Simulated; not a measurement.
# The band structure of honeycomb GeSe monolayer

Honeycomb GeSe monolayer, a = 3.628 Å in the plane. The plot shows bands taken from a PBE calculation by the program (a plane-wave cutoff of 420 eV and 18 × 18 × 1 k-points). Zero is the top of the valence band.

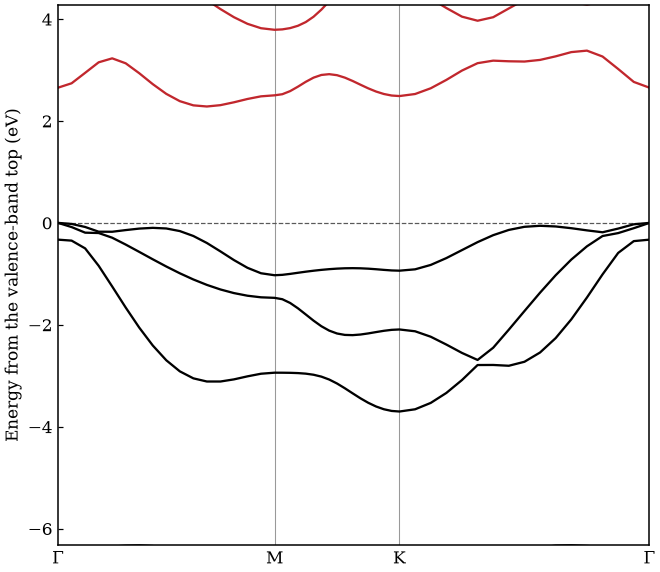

On the lines shown, the highest filled state is at Γ, the lowest empty one between M and Γ (about 31 % of the way from M). The gap between them is 2.28 eV and indirect; the smallest vertical gap is 2.55 eV, between M and Γ (about 44 % of the way from M). The top valence bands (3 of them) reach down to −3.7 eV. PBE as a rule gives too small a gap, so the measured one is probably larger. Spin–orbit coupling isn't included.

Cost of the run (SCF, bands and DOS, PBE-D3(BJ), GeSe, 2 atoms, k-mesh 18×18×1, cutoff 420 eV): 7.5 s of wall time on 2 threads of Intel Xeon Platinum 8559C (Emerald Rapids), shared host.
